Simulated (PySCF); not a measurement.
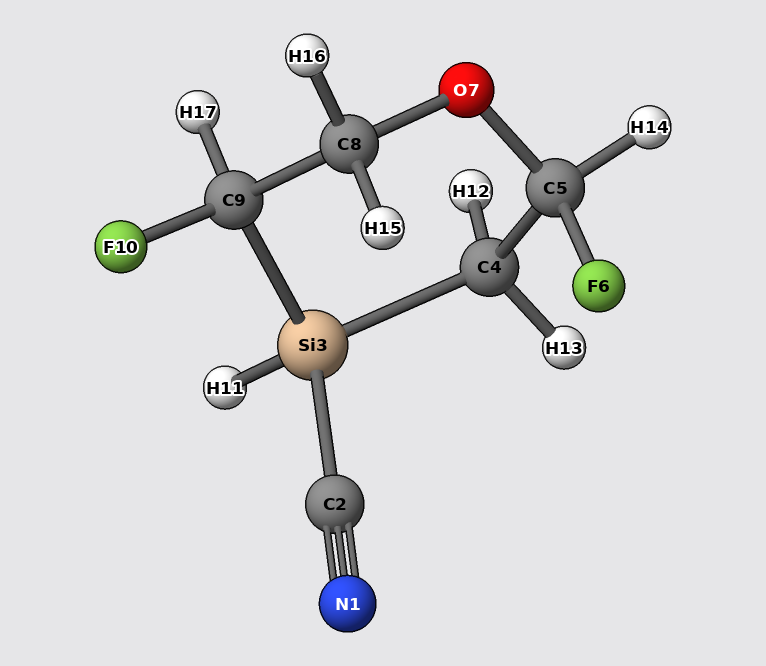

The questions are on isotropic NMR shieldings of the C atoms. Computed geometry: PBE0-D3(BJ)/def2-SVP optimisation. No frequency run is at hand to confirm it as a minimum. Properties computed with GIAO PBE0/pcSseg-1 NMR shielding, non-relativistic, IEF-PCM acetonitrile (PySCF 2.14.0).

Give the isotropic NMR shieldings of the C atoms atom by atom.

```csv
atom,σ (ppm)
C2,53.4
C4,166.0
C5,77.2
C8,124.3
C9,105.2
```

Timing: the PBE0/pcSseg-1 NMR shielding run behind this (17 atoms in its input) took 69 s (wall time) on one thread of Arm Neoverse N1, with a peak memory of 1 GiB. The host was shared with other jobs, which can slow a run.
